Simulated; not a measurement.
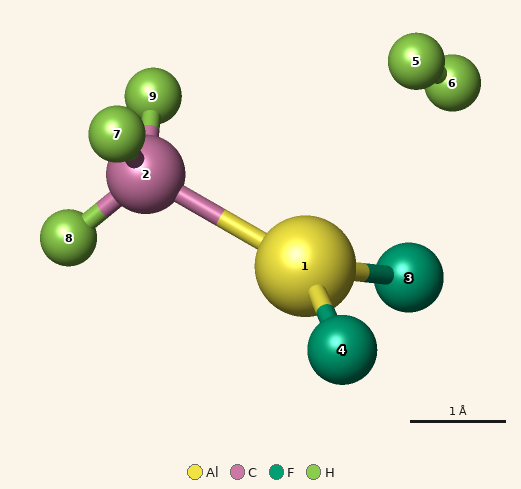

Fig. 1: The input geometry (ball-and-stick view, seen at a tilt; atoms are numbered from 1 in the order of the input). Sticks mark near contacts. Bond lengths as drawn: Al–C 1.95 Å, Al–F 1.67 Å, C–H 1.10 Å and H–H 0.76 Å.

**Nudged elastic band of CH5AlF2**

System: CH5AlF2.
Method: RKS PBE-D4/6-31G*.

It belongs to a series of runs on one base structure; here: band between the two ends. Figures and captions count atoms from 1; the log counts them from 0 in places.

### What the program printed
```
Engine: dft, x86_64-unknown-linux-gnu
Functional definition: PBE
  parameter kappa = 0.804
  parameter beta = 0.06672455060314922
  exchange = pbe_x(kappa = kappa, mu = beta*pi^2/3)
  correlation = pbe_c(beta = beta)
855 factors; their error is unknown
mean field evaluation 1: about -13131.8400 eV, gradient 7.0e1 eV
mean field evaluation 2: about -13111.8531 eV, gradient 1.2e2 eV
mean field evaluation 4: about -13141.3311 eV, gradient 7.5e0 eV
mean field evaluation 8: about -13141.4599 eV, gradient 1.1e-1 eV
mean field evaluation 16: about -13141.4209 eV, gradient 2.3e-5 eV
mean field -13141.42088429 eV, -482.9383099225 hartree, gradient 2.3e-5 eV, S^2 0.000000; 0 other end points of the search recorded, 0 dependent functions left out
the calculation of the forces begins
reference -13141.42093157 eV, -482.9383116602 hartree; 21, 21 occupied and 53, 53 virtual orbitals, 855 factors
855 factors; their error is unknown
mean field evaluation 32: about -13141.7604 eV, gradient 4.5e-5 eV
mean field -13141.76036887 eV, -482.9507857510 hartree, gradient 4.5e-5 eV, S^2 0.000000; 0 other end points of the search recorded, 0 dependent functions left out
[... from here on the field's lines of each further geometry are left out, up to the last ...]
NEB iter   1: max|band force component| = 9.209e0 eV/Å  barrier→ = 3.6435 eV  barrier← = 3.9761 eV  Δτ_max = 0.2000 Å  (270 SCF iters)
NEB iter   2: max|band force component| = 2.584e0 eV/Å  barrier→ = 1.5108 eV  barrier← = 1.8434 eV  Δτ_max = 0.2000 Å  (274 SCF iters)
NEB iter   3: max|band force component| = 1.137e0 eV/Å  barrier→ = 1.3888 eV  barrier← = 1.7214 eV  Δτ_max = 0.2000 Å  (252 SCF iters)
NEB iter   4: max|band force component| = 1.024e0 eV/Å  barrier→ = 1.3408 eV  barrier← = 1.6734 eV  Δτ_max = 0.1565 Å  (266 SCF iters)
NEB iter   5: max|band force component| = 8.452e-1 eV/Å  barrier→ = 1.4718 eV  barrier← = 1.8045 eV  Δτ_max = 0.2000 Å  (243 SCF iters)
NEB iter   6: max|band force component| = 8.862e-1 eV/Å  barrier→ = 1.4410 eV  barrier← = 1.7737 eV  Δτ_max = 0.0997 Å  (249 SCF iters)
NEB iter   7: max|band force component| = 7.646e-1 eV/Å  barrier→ = 1.3445 eV  barrier← = 1.6771 eV  CI = image 4  Δτ_max = 0.1638 Å  (244 SCF iters)
NEB iter   8: max|band force component| = 7.214e-1 eV/Å  barrier→ = 1.3923 eV  barrier← = 1.7249 eV  CI = image 4  Δτ_max = 0.1213 Å  (245 SCF iters)
NEB iter   9: max|band force component| = 2.712e-1 eV/Å  barrier→ = 1.4009 eV  barrier← = 1.7335 eV  CI = image 4  Δτ_max = 0.0626 Å  (244 SCF iters)
NEB iter  10: max|band force component| = 1.379e-1 eV/Å  barrier→ = 1.3987 eV  barrier← = 1.7314 eV  CI = image 4  Δτ_max = 0.2000 Å  (248 SCF iters)
NEB iter  11: max|band force component| = 1.378e0 eV/Å  barrier→ = 1.3978 eV  barrier← = 1.7304 eV  CI = image 4  Δτ_max = 0.1003 Å  (252 SCF iters)
NEB iter  12: max|band force component| = 2.841e-1 eV/Å  barrier→ = 1.3976 eV  barrier← = 1.7302 eV  CI = image 4  Δτ_max = 0.0800 Å  (238 SCF iters)
NEB iter  13: max|band force component| = 2.005e-1 eV/Å  barrier→ = 1.3976 eV  barrier← = 1.7302 eV  CI = image 4  Δτ_max = 0.0227 Å  (239 SCF iters)
NEB iter  14: max|band force component| = 1.364e-1 eV/Å  barrier→ = 1.3975 eV  barrier← = 1.7302 eV  CI = image 4  Δτ_max = 0.0232 Å  (224 SCF iters)
the calculation of the forces begins
reference -13141.74925116 eV, -482.9503771827 hartree; 21, 21 occupied and 53, 53 virtual orbitals, 855 factors
855 factors; their error is unknown
mean field evaluation 1216: about -13139.9340 eV, gradient 7.4e0 eV
mean field -13140.02264620 eV, -482.8869256207 hartree, gradient 7.0e-6 eV, S^2 0.000000; 1 other end points of the search recorded, 0 dependent functions left out
the calculation of the forces begins
reference -13140.02269434 eV, -482.8869273896 hartree; 21, 21 occupied and 53, 53 virtual orbitals, 855 factors
NEB iter  15: max|band force component| = 4.130e-2 eV/Å  barrier→ = 1.3975 eV  barrier← = 1.7302 eV  CI = image 4  Δτ_max = 0.0000 Å  (434 SCF iters)
```

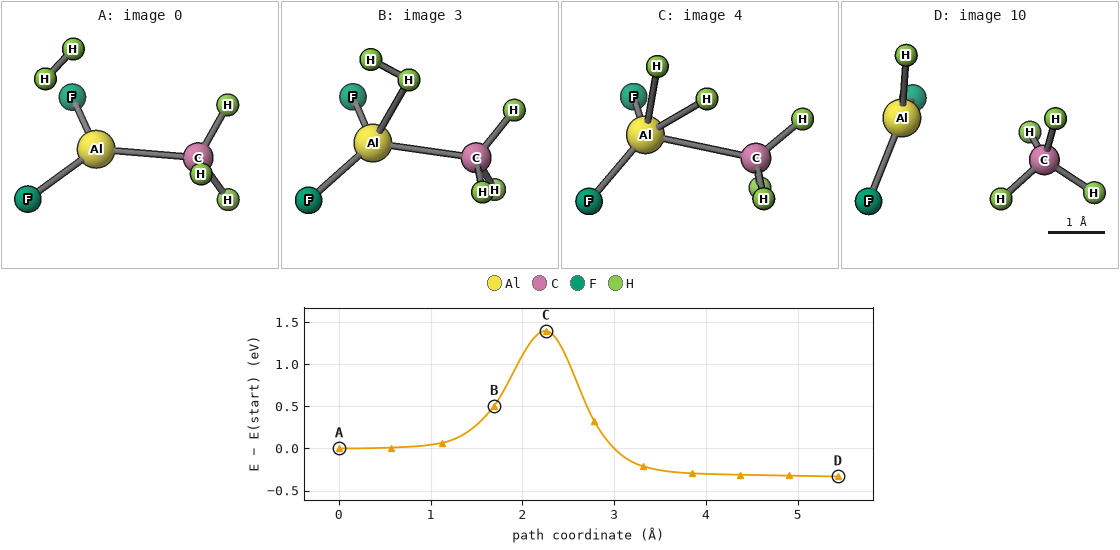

Fig. 2: Images of the last band (counted from 0; ball-and-stick, seen at a tilt) above the energy along the path; the line is a cubic interpolation that uses the forces. The highest image is number 4, 1.398 eV above the start and 1.730 eV above the end (the climbing image); the end lies 0.333 eV below the start. The path is 5.43 Å long. The band converged in 15 iterations.

```
Total energy: -13140.15068984 eV, -482.8916311376 hartree
Atom 0 at    -0.775198    -0.124000    -0.725211 Å, force    -0.002186    -0.001768    -0.004020 eV/Å
Atom 1 at     0.903939     0.219107     0.465318 Å, force     0.004598    -0.000827     0.000762 eV/Å
Atom 2 at    -0.522839    -1.339743    -1.832127 Å, force    -0.000909     0.002412     0.001602 eV/Å
Atom 3 at    -1.541563     1.280328    -1.181028 Å, force     0.000755    -0.001787    -0.000866 eV/Å
Atom 4 at    -0.435474    -0.376189     0.876183 Å, force    -0.000492     0.001281     0.000407 eV/Å
Atom 5 at    -1.455856    -0.749569     0.773495 Å, force    -0.000014     0.000032     0.001094 eV/Å
Atom 6 at     0.943012     0.781043     1.414031 Å, force    -0.000957     0.000121     0.001317 eV/Å
Atom 7 at     1.279166     0.938352    -0.297880 Å, force    -0.000814     0.001083     0.001055 eV/Å
Atom 8 at     1.604815    -0.629329     0.507120 Å, force     0.000019    -0.000547    -0.001351 eV/Å
Dipole moment:     0.351312     0.036183     0.458292 e Å
this run last wrote the band of iteration 15 to [file]
```

### The last band as extended XYZ (Å, eV, eV/Å)
```
9
Properties=species:S:1:pos:R:3:forces:R:3 image=0 energy=-13141.54818
Al   -0.4170    0.1522   -0.8137   -0.0052  -0.0104  -0.0209
C     1.2017    0.4559    0.2225   -0.0060  -0.0012   0.0025
F    -0.7031   -1.2746   -1.6366    0.0091   0.0118   0.0119
F    -1.5496    1.3546   -1.0495    0.0032  -0.0001   0.0069
H    -1.5492   -0.8565    1.2571   -0.0035  -0.0185  -0.0202
H    -1.5826   -1.3958    0.7292    0.0005   0.0203   0.0203
H     1.0067    1.1334    1.0711    0.0041  -0.0022   0.0014
H     1.9876    0.9222   -0.3969   -0.0057  -0.0012  -0.0028
H     1.6057   -0.4914    0.6168    0.0035   0.0015   0.0010
9
Properties=species:S:1:pos:R:3:forces:R:3 image=1 energy=-13141.53841
Al   -0.4130    0.1052   -0.8645   -0.0030   0.0091  -0.0040
C     1.1695    0.4107    0.2252    0.0086   0.0039  -0.0014
F    -0.6829   -1.3199   -1.6918   -0.0040  -0.0052   0.0114
F    -1.5308    1.3124   -1.1439    0.0068   0.0092   0.0016
H    -1.3427   -0.7125    1.2807   -0.0351  -0.0065   0.0061
H    -1.6704   -1.2343    0.8454    0.0061  -0.0228  -0.0030
H     0.8948    0.8828    1.1847    0.0080   0.0084  -0.0050
H     1.8793    1.0887   -0.2787    0.0099   0.0010  -0.0058
H     1.6964   -0.5332    0.4429    0.0027   0.0029   0.0002
9
Properties=species:S:1:pos:R:3:forces:R:3 image=2 energy=-13141.48110
Al   -0.4575    0.0535   -0.8706    0.0556   0.0359  -0.0373
C     1.0979    0.3573    0.2583    0.0612   0.0402  -0.0520
F    -0.6135   -1.3168   -1.8112   -0.0176   0.0062   0.0089
F    -1.6037    1.2380   -1.1337   -0.0121  -0.0122   0.0095
H    -0.9976   -0.6989    1.1679   -0.1195  -0.0791   0.0902
H    -1.6884   -0.9164    0.9525   -0.0981  -0.0583   0.0390
H     0.8323    0.7960    1.2367   -0.0178   0.0206  -0.0569
H     1.7788    1.0668   -0.2394    0.1290   0.0277   0.0150
H     1.6518   -0.5796    0.4394    0.0193   0.0190  -0.0165
9
Properties=species:S:1:pos:R:3:forces:R:3 image=3 energy=-13141.04434
Al   -0.5739   -0.0231   -0.7904    0.5381   0.2558  -0.1697
C     0.9852    0.2841    0.3515    0.2149   0.1875  -0.3068
F    -0.5850   -1.3380   -1.8168   -0.1577  -0.0204   0.0547
F    -1.5851    1.2511   -1.1595   -0.1289  -0.1063   0.0422
H    -0.7576   -0.5343    0.9934   -0.8530  -0.4148   0.3187
H    -1.4913   -0.7965    0.8837   -0.0873  -0.1295   0.3036
H     0.8738    0.7625    1.3444   -0.1876  -0.0276  -0.1938
H     1.5188    1.0087   -0.2784    0.6290   0.1969   0.0410
H     1.6150   -0.6146    0.4719    0.0326   0.0584  -0.0900
9
Properties=species:S:1:pos:R:3:forces:R:3 image=4 energy=-13140.15064
Al   -0.7752   -0.1240   -0.7252   -0.0022  -0.0018  -0.0040
C     0.9039    0.2191    0.4653    0.0046  -0.0008   0.0008
F    -0.5228   -1.3397   -1.8321   -0.0009   0.0024   0.0016
F    -1.5416    1.2803   -1.1810    0.0008  -0.0018  -0.0009
H    -0.4355   -0.3762    0.8762   -0.0005   0.0013   0.0004
H    -1.4559   -0.7496    0.7735    0.0000   0.0000   0.0011
H     0.9430    0.7810    1.4140   -0.0010   0.0001   0.0013
H     1.2792    0.9384   -0.2979   -0.0008   0.0011   0.0011
H     1.6048   -0.6293    0.5071    0.0000  -0.0005  -0.0014
9
Properties=species:S:1:pos:R:3:forces:R:3 image=5 energy=-13141.22579
Al   -1.0115   -0.2161   -0.7159   -0.9570  -0.3659   0.0298
C     0.9213    0.2028    0.5647    0.0744  -0.0780   0.4028
F    -0.4787   -1.3199   -1.8432    0.1732   0.0970  -0.0510
F    -1.5016    1.2986   -1.2026    0.1768   0.0939  -0.0840
H    -0.1138   -0.2482    0.8259    1.2929   0.5176  -0.2034
H    -1.6173   -0.7879    0.6706   -0.6594  -0.1474  -0.4277
H     1.0376    0.8212    1.4608    0.3841   0.1475   0.1972
H     1.1292    0.8791   -0.2947   -0.6009  -0.2477   0.0246
H     1.6348   -0.6297    0.5343    0.1160  -0.0170   0.1116
9
Properties=species:S:1:pos:R:3:forces:R:3 image=6 energy=-13141.75965
Al   -1.1818   -0.2802   -0.7558   -0.1163  -0.0259  -0.0385
C     0.9977    0.2273    0.6409    0.0629   0.0235   0.0464
F    -0.4245   -1.2935   -1.8398    0.0228   0.0097   0.0077
F    -1.4393    1.2978   -1.2286    0.0405   0.0043  -0.0068
H     0.0296   -0.2410    0.9129    0.1047   0.0065   0.0676
H    -1.9199   -0.8721    0.5136   -0.2268  -0.0590  -0.0920
H     1.2150    0.8953    1.4856    0.1389   0.0445   0.0118
H     0.9808    0.8399   -0.2771   -0.1053  -0.0369   0.0049
H     1.7424   -0.5734    0.5482    0.0786   0.0334  -0.0010
9
Properties=species:S:1:pos:R:3:forces:R:3 image=7 energy=-13141.84359
Al   -1.2201   -0.3038   -0.7901   -0.0125   0.0043  -0.0072
C     1.0150    0.2381    0.6813    0.0135   0.0142  -0.0057
F    -0.3805   -1.3551   -1.7717    0.0055  -0.0084   0.0101
F    -1.3366    1.2836   -1.2945    0.0155  -0.0050  -0.0065
H     0.1404   -0.3119    1.0813    0.0010  -0.0110   0.0226
H    -2.1410   -0.8511    0.3756   -0.0231  -0.0004  -0.0126
H     1.3784    0.8711    1.5048    0.0202  -0.0082  -0.0009
H     0.7618    0.9121   -0.1568   -0.0248   0.0010   0.0190
H     1.7827   -0.4830    0.3701    0.0046   0.0134  -0.0188
9
Properties=species:S:1:pos:R:3:forces:R:3 image=8 energy=-13141.86045
Al   -1.1971   -0.3240   -0.8233    0.0162   0.0015  -0.0097
C     0.9863    0.2534    0.7093    0.0076  -0.0034  -0.0117
F    -0.2953   -1.4076   -1.7116   -0.0087   0.0071   0.0095
F    -1.2885    1.2448   -1.3899   -0.0025  -0.0063  -0.0069
H     0.1899   -0.2997    1.2418    0.0044  -0.0032   0.0035
H    -2.1769   -0.8266    0.3127   -0.0048  -0.0038  -0.0004
H     1.5816    0.7711    1.4772   -0.0005   0.0020  -0.0085
H     0.5787    1.0332    0.0388    0.0031   0.0036   0.0212
H     1.6214   -0.4444    0.1448   -0.0147   0.0025   0.0031
9
Properties=species:S:1:pos:R:3:forces:R:3 image=9 energy=-13141.86981
Al   -1.1456   -0.3424   -0.8798   -0.0389  -0.0245   0.0033
C     0.9407    0.2712    0.7592    0.0121  -0.0323  -0.0045
F    -0.2211   -1.3987   -1.7786    0.0235   0.0099  -0.0040
F    -1.2960    1.2237   -1.4367    0.0208   0.0112  -0.0067
H     0.2297   -0.1895    1.4647   -0.0050   0.0196   0.0100
H    -2.1068   -0.8837    0.2543    0.0105   0.0007   0.0071
H     1.7725    0.6992    1.3396    0.0071   0.0038  -0.0038
H     0.4754    1.1075    0.2049   -0.0123   0.0063   0.0088
H     1.3512   -0.4874    0.0723   -0.0178   0.0053  -0.0102
9
Properties=species:S:1:pos:R:3:forces:R:3 image=10 energy=-13141.88081
Al   -1.0865   -0.3481   -0.9382    0.0199   0.0220  -0.0196
C     0.8832    0.2754    0.8131   -0.0155  -0.0044  -0.0173
F    -0.1132   -1.3626   -1.8379   -0.0017  -0.0080  -0.0029
F    -1.2542    1.2238   -1.4750   -0.0056  -0.0032   0.0010
H     0.3300   -0.0930    1.6890    0.0019  -0.0058  -0.0003
H    -2.0457   -0.9266    0.1762   -0.0137  -0.0096   0.0150
H     1.8647    0.6624    1.1279    0.0012   0.0003  -0.0094
H     0.3434    1.1186    0.3427    0.0088  -0.0001   0.0097
H     1.0783   -0.5499    0.1021    0.0047   0.0088   0.0238
```

The run was set up as follows.

### The input
```yaml
crystal:
  periodic: [false, false, false]
  atoms:
    - { symbol: Al, position_ang: [-0.417009, 0.152218, -0.813691] }
    - { symbol: C, position_ang: [1.201666, 0.455883, 0.222462] }
    - { symbol: F, position_ang: [-0.70311, -1.27458, -1.636646] }
    - { symbol: F, position_ang: [-1.54963, 1.354619, -1.04946] }
    - { symbol: H, position_ang: [-1.549245, -0.8565, 1.257113] }
    - { symbol: H, position_ang: [-1.582633, -1.395799, 0.729181] }
    - { symbol: H, position_ang: [1.006666, 1.133394, 1.071076] }
    - { symbol: H, position_ang: [1.987596, 0.922195, -0.396945] }
    - { symbol: H, position_ang: [1.605701, -0.49143, 0.616812] }
basis:
  gaussian: { orbitals: "6-31G*" }
hamiltonian:
  xc: pbe
  dispersion: d4
neb:
  order_check: false
  images: 9
  f_tol: 0.05
  max_iterations: 60
  final_atoms:
    - { symbol: Al, position_ang: [-1.08647821, -0.34806056, -0.93815665] }
    - { symbol: C, position_ang: [0.88323645, 0.2754302, 0.81307612] }
    - { symbol: F, position_ang: [-0.1132397, -1.36263852, -1.83794907] }
    - { symbol: F, position_ang: [-1.25420931, 1.22375956, -1.47501212] }
    - { symbol: H, position_ang: [0.32996164, -0.09295148, 1.68895753] }
    - { symbol: H, position_ang: [-2.04566004, -0.92663463, 0.17623479] }
    - { symbol: H, position_ang: [1.86471514, 0.66236364, 1.12792152] }
    - { symbol: H, position_ang: [0.3433775, 1.1186504, 0.34268727] }
    - { symbol: H, position_ang: [1.07829853, -0.54991862, 0.10214261] }
  initial_path:
    images:
      - { positions_ang: [[-0.417009, 0.152218, -0.813691], [1.201666, 0.455883, 0.222462], [-0.70311, -1.27458, -1.636646], [-1.54963, 1.354619, -1.04946], [-1.549245, -0.8565, 1.257113], [-1.582633, -1.395799, 0.729181], [1.006666, 1.133394, 1.071076], [1.987596, 0.922195, -0.396945], [1.605701, -0.49143, 0.616812]] }
      - { positions_ang: [[-0.50795831, 0.10754672, -0.82791758], [1.14696486, 0.40987282, 0.27605066], [-0.70549921, -1.27067773, -1.70947113], [-1.59518432, 1.33497612, -1.07744261], [-1.30582593, -0.75761838, 1.14452168], [-1.50242938, -1.2765136, 0.77383513], [0.97335881, 1.08684161, 1.12576673], [1.91217224, 0.89015383, -0.35629109], [1.58440323, -0.52458139, 0.65085019]] }
      - { positions_ang: [[-0.59890762, 0.06287543, -0.84214416], [1.09226372, 0.36386264, 0.32963932], [-0.70788842, -1.26677545, -1.78229626], [-1.64073864, 1.31533323, -1.10542522], [-1.06240685, -0.65873677, 1.03193036], [-1.42222576, -1.1572282, 0.81848927], [0.94005162, 1.04028923, 1.18045747], [1.83674848, 0.85811266, -0.31563717], [1.56310546, -0.55773277, 0.68488839]] }
      - { positions_ang: [[-0.68985693, 0.01820415, -0.85637074], [1.03756258, 0.31785246, 0.38322799], [-0.71027762, -1.26287318, -1.85512138], [-1.68629296, 1.29569035, -1.13340782], [-0.81898778, -0.55985515, 0.91933904], [-1.34202213, -1.0379428, 0.8631434], [0.90674443, 0.99373684, 1.2351482], [1.76132473, 0.82607149, -0.27498326], [1.54180769, -0.59088416, 0.71892658]] }
      - { positions_ang: [[-0.78080624, -0.02646713, -0.87059732], [0.98286144, 0.27184228, 0.43681665], [-0.71266683, -1.25897091, -1.92794651], [-1.73184728, 1.27604746, -1.16139043], [-0.57556871, -0.46097354, 0.80674771], [-1.26181851, -0.9186574, 0.90779754], [0.87343724, 0.94718446, 1.28983893], [1.68590097, 0.79403032, -0.23432935], [1.52050992, -0.62403555, 0.75296478]] }
      - { positions_ang: [[-0.87175555, -0.07113841, -0.8848239], [0.9281603, 0.2258321, 0.49040531], [-0.71505604, -1.25506863, -2.00077164], [-1.7774016, 1.25640458, -1.18937304], [-0.33214963, -0.36209192, 0.69415639], [-1.18161489, -0.799372, 0.95245167], [0.84013005, 0.90063207, 1.34452966], [1.61047721, 0.76198915, -0.19367543], [1.49921215, -0.65718693, 0.78700297]] }
      - { positions_ang: [[-0.91470008, -0.12652284, -0.89549045], [0.91917553, 0.23575172, 0.55493947], [-0.59469277, -1.27658261, -1.96820713], [-1.67276314, 1.24987557, -1.24650085], [-0.19972738, -0.30826384, 0.89311662], [-1.35442392, -0.82482453, 0.7972083], [1.04504707, 0.85297839, 1.30120804], [1.35705727, 0.8333214, -0.08640289], [1.41502943, -0.63573327, 0.6500309]] }
      - { positions_ang: [[-0.95764462, -0.18190727, -0.906157], [0.91019076, 0.24567134, 0.61947363], [-0.4743295, -1.29809659, -1.93564261], [-1.56812468, 1.24334657, -1.30362867], [-0.06730512, -0.25443575, 1.09207685], [-1.52723295, -0.85027705, 0.64196492], [1.24996409, 0.8053247, 1.25788641], [1.10363732, 0.90465365, 0.02086965], [1.3308467, -0.61427961, 0.51305883]] }
      - { positions_ang: [[-1.00058915, -0.2372917, -0.91682355], [0.90120599, 0.25559096, 0.6840078], [-0.35396624, -1.31961056, -1.9030781], [-1.46348623, 1.23681757, -1.36075649], [0.06511713, -0.20060766, 1.29103708], [-1.70004198, -0.87572958, 0.48672154], [1.4548811, 0.75767101, 1.21456478], [0.85021738, 0.9759859, 0.12814219], [1.24666398, -0.59282594, 0.37608675]] }
      - { positions_ang: [[-1.04353368, -0.29267613, -0.9274901], [0.89222122, 0.26551058, 0.74854196], [-0.23360297, -1.34112454, -1.87051359], [-1.35884777, 1.23028856, -1.4178843], [0.19753939, -0.14677957, 1.4899973], [-1.87285101, -0.9011821, 0.33147817], [1.65979812, 0.71001733, 1.17124315], [0.59679744, 1.04731815, 0.23541473], [1.16248126, -0.57137228, 0.23911468]] }
      - { positions_ang: [[-1.08647821, -0.34806056, -0.93815665], [0.88323645, 0.2754302, 0.81307612], [-0.1132397, -1.36263852, -1.83794907], [-1.25420931, 1.22375956, -1.47501212], [0.32996164, -0.09295148, 1.68895753], [-2.04566004, -0.92663463, 0.17623479], [1.86471514, 0.66236364, 1.12792152], [0.3433775, 1.1186504, 0.34268727], [1.07829853, -0.54991862, 0.10214261]] }
```

Run as:
```bash
dft run input.yaml --threads 2 --pin off --max-ram 3072MiB --backend cpu --events-out ev --progress --plain --runs-dir out
```

### Summary

| quantity | value |
| --- | --- |
| outcome | converged |
| highest image above the start | 1.397 eV |
| highest image above the end | 1.730 eV |
| hardware | 2 threads of Intel Xeon (Sapphire Rapids), 16 GiB of memory available, shared host |
| wall time | 1.8 min (CPU time 3.3 min) |
| peak memory | 0.17 GiB |

### Notes

Whether the highest image is a saddle point, and of what order, was not checked.
